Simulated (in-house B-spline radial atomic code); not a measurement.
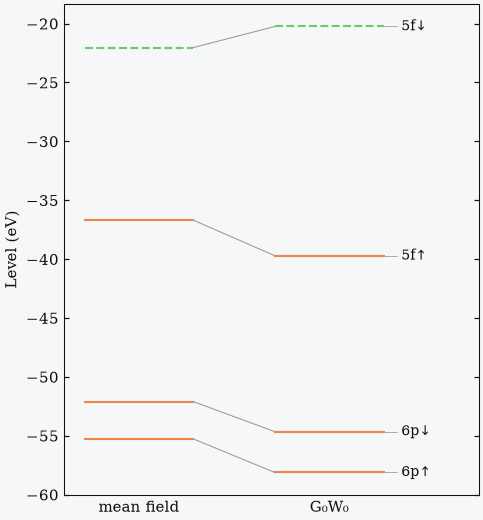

Mean-field and G₀W₀ levels (solid occupied, dashed empty) of an atom or ion with the configuration [Rn] 5f⁷. All-electron spherical atom, scalar X2C, wB97X start, no spin-orbit coupling, Breit or QED terms; computed with a B-spline radial code. The quasi-particle equation is solved at full frequency; levels of low quasi-particle weight Z are left out.

Which atom or ion is it?

Cm³⁺ (curium, Z = 96). G₀W₀ moves the highest occupied level, 5f↑, from −36.70 to −39.72 eV (renormalisation factor Z = 0.94). The empty level 5f↓ goes from −22.03 to −20.24 eV.

Limits of the model: relativistic terms absent here (spin-orbit coupling, Breit, QED) can be large for so heavy or highly charged an atom or ion.

The run behind this took 19 s (wall time) on one thread (processor not recorded).
